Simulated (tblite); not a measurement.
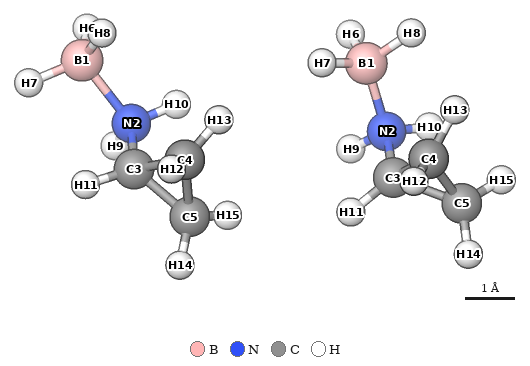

Two geometries of C3H10BN, drawn at one scale. One is the start of a relaxation, the other its converged end. The picture is a ball-and-stick view, seen from a free direction.

Theory: GFN2-xTB geometry optimisation, gas phase in tblite. 

> Which of the two is the end point?

The left one is the relaxed one. Over 93 geometry steps the energy falls by 59.0 kJ/mol. H7 moves most after the best rigid fit: 1.00 Å. By element the largest moves are H 1.00 Å, C 0.44 Å, B 0.41 Å, N 0.28 Å. Among the contacts that change: B1–N2 1.518 → 1.654 Å, C4–H13 1.136 → 1.079 Å, C5–H15 1.127 → 1.080 Å, C3–H11 1.118 → 1.082 Å. Among the angles between lasting bonds that change: N2–B1–H7 114.0° → 105.9°, H6–B1–H8 106.0° → 113.1°, C5–C4–H13 111.4° → 118.2°. Among other motions, torsion angles change about N2–C3 by about 50°. Cost: 0.63 s on 1 thread of Arm Neoverse N1, with other jobs on the host.
